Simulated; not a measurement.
## ThSb: density-of-states calculation

System: ThSb (Fm-3m, 2 atoms in the cell).
Method: DFT LDA, scalar-relativistic, plane waves, PAW, no spin polarisation.

It belongs to a series of runs on one base structure; here: no spin, no U: the state that is screened. Figures and captions count atoms from 1; the log counts them from 0 in places.

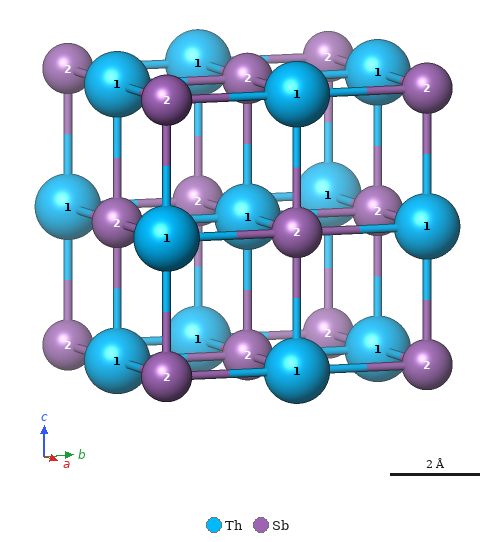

*The structure (ball-and-stick view of the cell 4 times as large as that of the calculation, set on its symmetry axes, seen slightly off an axis; atoms are numbered from 1 in the order of the input).*

Near neighbours in the crystal (not all of them lie inside the picture): Th has 6 Sb at 3.16 Å; Sb has 6 Th at 3.16 Å.

### Input file
```yaml
crystal:
  lattice:
    - [0.0, 3.158998374, 3.158998374]
    - [3.158998374, 0.0, 3.158998374]
    - [3.158998374, 3.158998374, 0.0]
  atoms:
    - { symbol: Th, position: [0.5, 0.5, 0.5] }
    - { symbol: Sb, position: [0.0, 0.0, 0.0] }
basis:
  ecutwfc: 420
  ecutrho_ratio: 4
kpoints:
  mp_grid: { grid: [4, 4, 4] }
hamiltonian:
  xc: lda
scf:
  occupations: { method: gaussian, width: 0.05 }
  n_extra_bands: 19
output:
  forces: true
  stress: true
  eigenvalues: true
  populations: true
  hubbard: { sites: [{ species: Th, l: f }] }
  dos: { projected: true, de: 0.02 }
  write_density: true
  write_potential: true
  elf: true
  volumetric_format: npy
```

Machine: 4 threads of Intel Xeon @ 2.50GHz (Skylake/Cascade Lake), 176 GiB of memory available, shared host.

Launched with:
```bash
dft run input.yaml --threads 4 --pin off --max-ram 8192MiB --backend cpu --events-out ev --progress --plain --runs-dir out
```

### The program's output
```
Th: projections on atomic orbitals take those of the free atom [Xe 4f14 5d10] 5f0 6s2 6p6 6d2 7s2, of charge +0.00 (hamiltonian.pseudopotentials.projection_atoms); the dataset's partial waves leave at most 9.8e-5 of an orbital's norm unspanned inside its sphere
scf.n_extra_bands = 19 over 14 filled bands (N_el = 27.0): the run solves 33 bands
Engine: dft, x86_64-unknown-linux-gnu
Pseudopotentials: kind: paw
Pseudopotential: Th, paw, valence charge 12, recommended cutoff 420 eV (normal), Th.paw
Pseudopotential: Sb, paw, valence charge 15, recommended cutoff 420 eV (normal), Sb.paw
Functional definition: SPW92
  exchange = slater_x
  correlation = pw_c
Crystal: 2 atoms, lattice volume = 63.049 Å³
Basis set: ecut = 420 eV, 1243 PW (Γ)
Bands: 33, of which v1, the nominal top of the filled ones, is band 14 counted from 1 (13 counted from 0)
Symmetry: 48 space group operations
Space group: Fm-3m (ITA 225), of the structure as read, at distance tolerance 4.0e-5 Å
k-points: 8 of 64
Non-local potential: Th, projectors of the file, l = 0: 3, l = 1: 2, l = 2: 2, l = 3: 3
Non-local potential: Sb, projectors of the file, l = 0: 2, l = 1: 2, l = 2: 2, l = 3: 2
PAW form: soft (Blöchl's): semilocal exchange-correlation on the pseudo side does not see the compensation charge
PAW frozen core: Th, regenerated for the run's functional, and the local potential with it (the file was generated under x = pbe(κ = 0.804, μ = 0.2195149727645171), c = pbe(β = 0.06672455060314922))
PAW frozen core: Sb, regenerated for the run's functional, and the local potential with it (the file was generated under x = pbe(κ = 0.804, μ = 0.2195149727645171), c = pbe(β = 0.06672455060314922))
PAW one-centre angular grid: Th, 590 points (default); XC on 64 Gauss nodes
PAW one-centre angular grid: Sb, 590 points (default); XC on 64 Gauss nodes
Initial density: superposition of atomic densities (neutral atoms: chi_scale 0, normalization atom), corrected by the library's trained network
Initial wavefunctions: pseudopotential atomic-orbital guess
Functional: x = slater, c = lda
SCF iter   1: F=—  HF=-19210.026739 eV  |F-HF|=—  |Δ(HF+E_count)|=         —  Δρ=5.08e-3  dr2=9.27e-3  ethr=1.77e-3  ⟨swp⟩=5.8  Hψ=1254  notcnv=0  defer=20
preconditioner: auto → none  [insulator: Δε(μ)=0.321 eV  Ē_g=9.812 eV  σ=0.050 eV  W_gap=0.96  n_scr=14 (ndim 8)  ℏωp=14.0 eV  f_vac=0.000  D(μ)=1.89/eV (n_scr^D=14)  ε∞_Penn≈3.0]
SCF iter   2: F=—  HF=-19210.022316 eV  |F-HF|=—  |Δ(HF+E_count)|=   4.42e-3  Δρ=2.24e-3  dr2=1.52e-3  ethr=3.43e-5  ⟨swp⟩=2.4  Hψ=433  notcnv=0  defer=56
SCF iter   3: F=—  HF=-19210.021770 eV  |F-HF|=—  |Δ(HF+E_count)|=   5.46e-4  Δρ=2.84e-4  dr2=4.04e-5  ethr=5.61e-6  ⟨swp⟩=2.0  Hψ=317  notcnv=0  defer=56
SCF iter   4: F=—  HF=-19210.021746 eV  |F-HF|=—  |Δ(HF+E_count)|=   2.40e-5  Δρ=8.00e-5  dr2=2.76e-6  ethr=1.50e-7  ⟨swp⟩=2.0  Hψ=268  notcnv=0  defer=56
SCF iter   5: F=—  HF=-19210.021746 eV  |F-HF|=—  |Δ(HF+E_count)|=   3.48e-8  Δρ=3.09e-5  dr2=3.49e-7  ethr=1.02e-8  ⟨swp⟩=2.0  Hψ=269  notcnv=0  defer=56
SCF iter   6: F=-19210.021746 eV  HF=-19210.021746 eV  |F-HF|=3.48e-8  |Δ(HF+E_count)|=   1.74e-7  Δρ=9.10e-6  dr2=3.29e-8  ethr=3.70e-10  ⟨swp⟩=15.4  Hψ=1847  notcnv=0
SCF 1 converged in 6 iterations: F = -19210.021746 eV  dr2 = 3.29e-8
  greatest PAW one-centre occupation: 0.998 electrons in one spin orbital (limit 2), on the Sb atom at site 1 (counted from 0), in its partial waves of l = 2
```

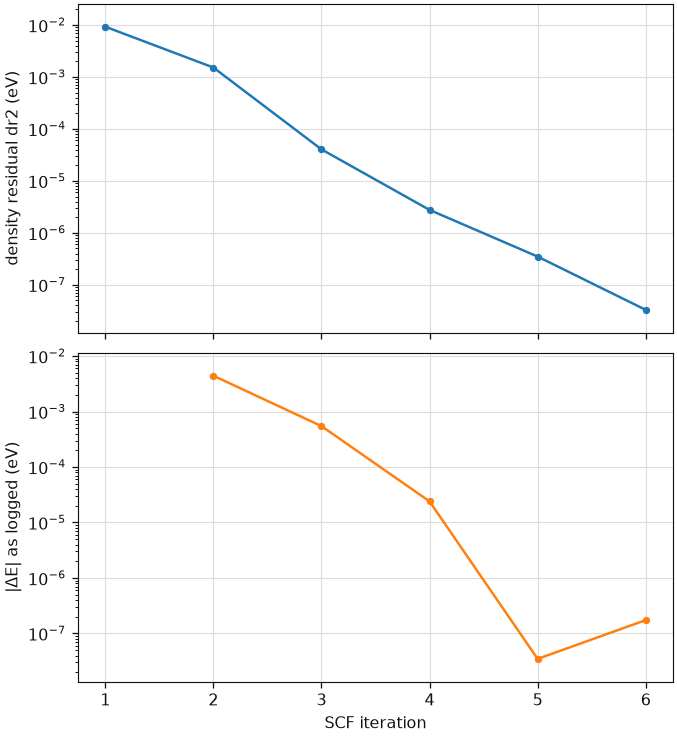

*Convergence of the self-consistent field: density residual dr2 and size of the energy change against the SCF iteration.*

The residual falls at every step.

```
SCF converged after 6 iterations
Free energy (F): -19210.021746 eV
Harris-Foulkes:  -19210.021746 eV  (|F-HF|=3.48e-8)
Internal energy: -19210.019384 eV  (E = F + TS)
E sigma→0 (E₀):  -19210.020565 eV
Entropy (-TS):   -0.002362 eV (-1.181 meV/atom)
Fermi energy:    12.467496 eV
--- Per-component energies (eV) ---
  E_band       = -167.011462
  E_kinetic    = 434.655831
  E_local      = -2007.247020  (includes V_loc(G=0)·N_el)
  E_nonlocal   = 530.021177
  E_hartree    = 850.138769
  E_xc         = -524.378193
  E_vxc        = -276.601448  (∫ρ·V_xc dr)
  E_paw        = -16119.003714  (= ΣΔE_a)
  E_vpaw       = -548.127386  (= ΣTr[D̂ρ^β])
  E_aug_tail   = -0.000003  (compensation charges beyond the density's cutoff)
  E_ewald      = -2375.005933
  E_core_change = 0.799703  (= ΣΔE_core)
  E_smearing   = -0.002362  (= −TS)
  E_closure    = 0.000000  (closes the sum)
  Σ components = -19210.021746   (vs F -19210.021746, Δ=0.00e0)
--- Forces (eV/Å), atoms counted from 1 ---
  atom   1  Th     0.00000000     0.00000000    -0.00000000
  atom   2  Sb    -0.00000000    -0.00000000    -0.00000000
  max |Σ_I F_I| component: 1.42e-29 eV/Å
--- Stress (GPa, compression-positive) ---
       -2.572333       0.000000      -0.000000
       -0.000000      -2.572333       0.000000
        0.000000       0.000000      -2.572333
  P = ⅓ Tr σ = -2.5723 GPa (-25.723 kbar)
--- Band table (eV; the first three rows and the last of 8) ---
  k-point 0: bands = ["-27.5845", "-15.7919", "-15.7919", "-15.7442", "-15.7442", "-15.7442", "-5.2843", "-5.2843", "-5.2843", "2.2101", "11.5357", "11.5357", "11.5357", "12.7168", "12.7168", "12.7168", "13.6151", "13.6613", "13.6613", "14.6130", "14.6130", "14.6130", "15.4209", "16.1973", "16.1973", "16.1973", "19.8833", "26.0235", "26.0235", "26.0235", "26.3302", "26.3302", "26.3302"]
  k-point 1: bands = ["-27.5778", "-15.7945", "-15.7945", "-15.7438", "-15.7429", "-15.7429", "-5.5405", "-5.2850", "-5.2850", "3.0405", "9.3956", "10.3770", "10.3770", "12.7657", "13.3130", "13.3130", "14.2218", "14.2218", "14.3043", "14.6294", "14.8005", "14.8005", "15.6312", "17.8194", "17.8194", "18.2260", "20.8986", "22.2605", "22.7593", "22.7593", "26.7428", "26.7428", "28.0232"]
  k-point 2: bands = ["-27.5711", "-15.7971", "-15.7971", "-15.7435", "-15.7417", "-15.7417", "-5.7702", "-5.2855", "-5.2855", "4.1078", "7.7685", "9.6991", "9.6991", "13.4185", "13.8806", "13.8806", "14.3707", "14.3707", "14.5491", "14.6460", "15.2021", "15.2021", "15.5211", "17.3705", "20.1057", "20.1057", "20.6462", "20.6462", "22.8436", "25.0757", "25.0757", "25.1809", "26.3999"]
  k-point 7: bands = ["-27.5680", "-15.7942", "-15.7864", "-15.7426", "-15.7426", "-15.7393", "-5.5357", "-5.5357", "-5.4406", "3.4002", "9.4283", "10.3034", "10.3034", "13.2162", "13.2162", "14.1493", "14.1493", "14.2925", "14.4616", "14.5243", "15.4817", "15.7210", "15.7210", "16.2943", "17.1554", "21.1507", "21.5527", "21.9420", "21.9420", "24.1126", "25.1498", "25.1498", "28.3001"]
--- Löwdin populations: 2 sites ---
  site symbol       q [e]
     0     Th     11.9079
     1     Sb     15.0402
  spilling = 0.001923 (of n_electrons = 27.000000)
--- Occupation matrices: 1 shell (Löwdin-built; ε = 2.00e-2, provisional) ---
  Th0 f_5F: site group Oh (m-3m)
  Th0 f_5F -      Tr n = 0.2806  λ = 0.014 0.034 0.034 0.034 0.055 0.055 0.055  [4× z(x2-y2) 0.25 (T2u 0.75) T2u(0.75) | 3× z3 0.33 (T1u 1.00) T1u(1.00)]
  Tr n, λ and their labels are of the run-group-symmetrised matrices; stabiliser: 96 of 96 elements of G0×{1,Θ} (closed), max defect 3.0e-16 at τ = 4.2e-3
```

### File populations.tsv
```
# site	symbol	l	j	q
# orbitals = lowdin
# n_electrons = 27.000000
# spilling = 0.001923
# projection_atom_Th: [Xe 4f14 5d10] 5f0 6s2 6p6 6d2 7s2
0	Th	0_6S	-	1.947374
0	Th	0_7S	-	0.532052
0	Th	1_6P	-	5.967104
0	Th	2_6D	-	2.900116
0	Th	3_5F	-	0.561261
1	Sb	0_5S	-	1.476984
1	Sb	1_5P	-	3.574843
1	Sb	2_4D	-	9.988355
```

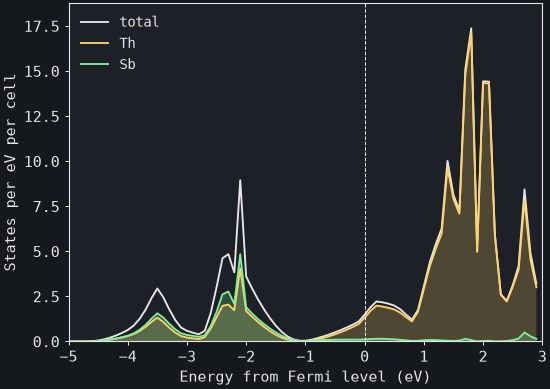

*Density of states (projected on Löwdin-orthogonalised atomic shells), with energies from the Fermi level.*

There are states at the Fermi level: a metal at this level of theory.

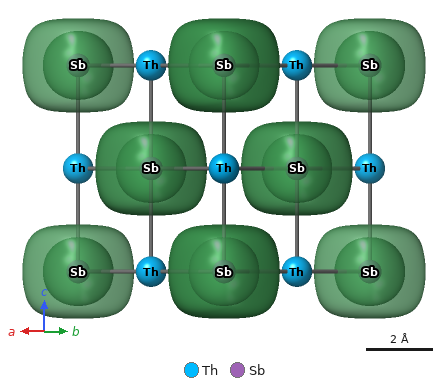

*Isosurface of the electron localisation function at 0.45 (green), seen along [110]. Core shells and regions of very low density are left out. Sticks mark near contacts. The outline is the cell set on symmetry axes.*

Profiles from the grid: Th–Sb (3.16 Å): the ELF peaks at about 0.55 in the valence shell of Sb, 1.3 Å from its nucleus, and drops to about 0.25 between the two atoms; no shared electron pair. Core electrons are frozen (PAW), so the fields are smoothed inside the atomic spheres.

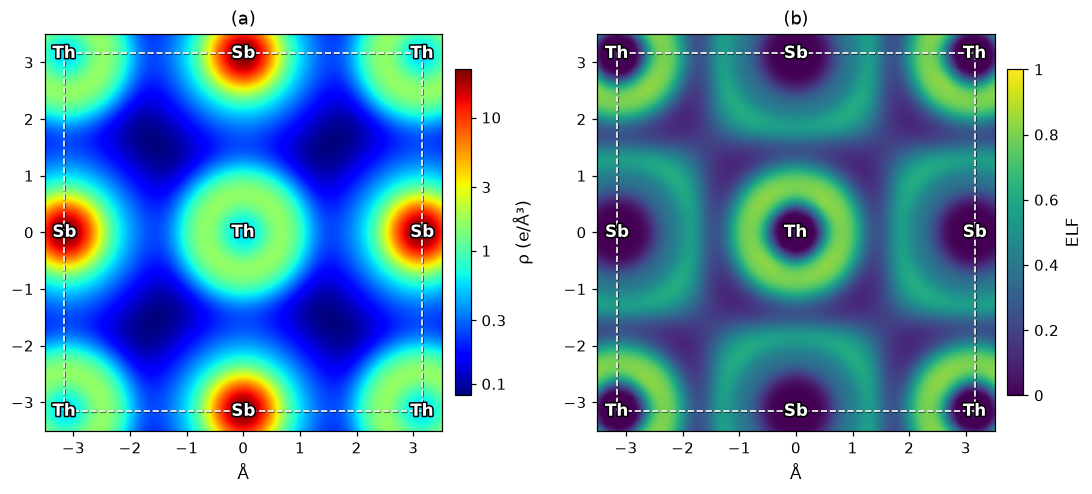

*(a) valence pseudo-density; (b) ELF on the (001) plane of the conventional cell.*

The plane passes through Th and Sb nuclei. Th–Sb (3.16 Å): ρ is about 0.25 e/Å³ halfway; the ELF peaks at about 0.55 in the valence shell of Sb, 1.3 Å from its nucleus, and drops to about 0.25 between the two atoms (no shared electron pair). Away from the nuclei the density in this plane falls to 0.08 e/Å³ at its lowest. The strong features right at Th lie inside the PAW spheres (semicore, d or f shells) and say nothing about bonding.

### Key numbers

| quantity | value |
| --- | --- |
| outcome | converged |
| space group (tolerance 0.01 Å) | Fm-3m (225) |
| electrons treated | 27 |
| free energy | −19210.0217 eV |
| Fermi energy | 12.467 eV |
| gap on the k-point mesh | none (metallic) |
| pressure | −2.57 GPa |
| largest force (length of the vector) | under 0.001 eV/Å |
| wall time | 0.96 s (CPU time 2.1 s) |
| peak memory | 0.4 GiB |

Spin–orbit coupling is left out, which matters for Th.
